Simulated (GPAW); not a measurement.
# Where the electrons go in OsO₂

OsO₂, tetragonal, space group P4₂/mnm (No. 136), with a = 4.500 Å and c = 3.197 Å. The map shows the electron density less that of free, spherical, neutral atoms set at the same places, in a plane through an Os atom and its nearest O neighbour. It comes from a density by PBE in GPAW (a 550 eV cutoff and 4 × 4 × 6 k-points). The cell and the atoms were relaxed with PBE first. Green marks more electrons than in the free atoms, pink fewer; grey discs hide the 0.65 Å about each nucleus in or near the plane.

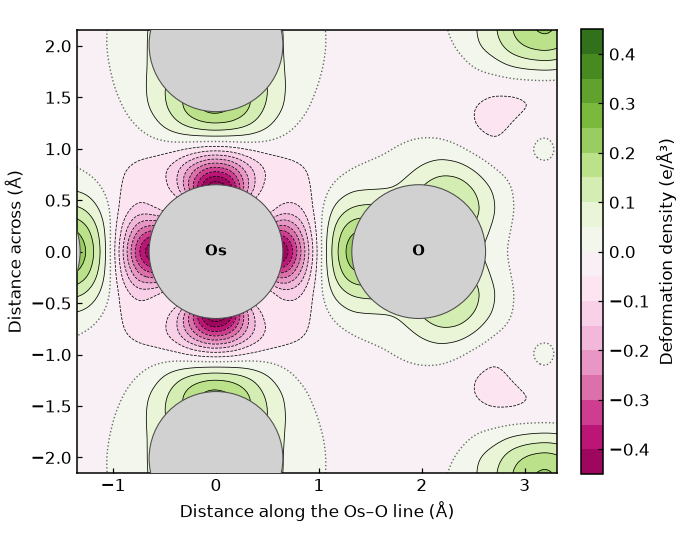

Os and O are 1.97 Å apart. Halfway between them the deformation density is −0.044 e/Å³. Summed over the region nearest to each atom, the charges are O −0.14 e and Os +0.28 e (positive: electrons lost). Charges counted in this way are much smaller than oxidation numbers.

Values given without a source come from calculations.

Cost of the run (GPAW, SCF and density, PBE, OsO2, 6 atoms, k-mesh 6×4×4, cutoff 550 eV): 12 s of wall time on 4 MPI ranks of Intel Xeon 6975P-C (Granite Rapids), shared host.
